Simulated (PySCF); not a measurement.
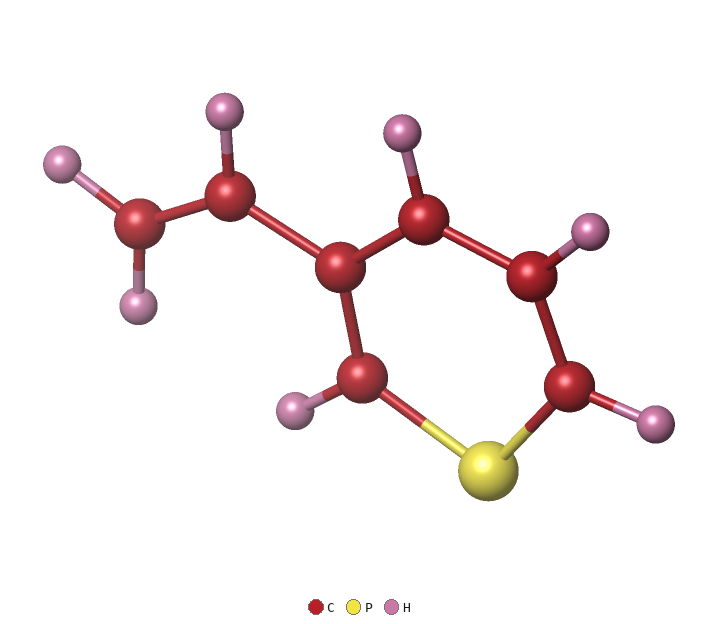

Computed geometry: GFN2-xTB optimisation. No frequency run is at hand to confirm it as a minimum. Properties computed with B3LYP/pcJ-1, gas phase (PySCF 2.14.0).

Computed properties:

The species is C₇H₇P (`C=Cc1cccpc1`).
- dipole moment: 1.51 D

The geometry is semi-empirical. Around P such bond lengths and angles can be off by a tenth of an ångström or more and by several degrees, and values that hang on the shape move with them.

The B3LYP/pcJ-1 indirect spin-spin coupling run behind this (15 atoms in its input) took 3.8 min of wall time on one thread (processor not recorded).
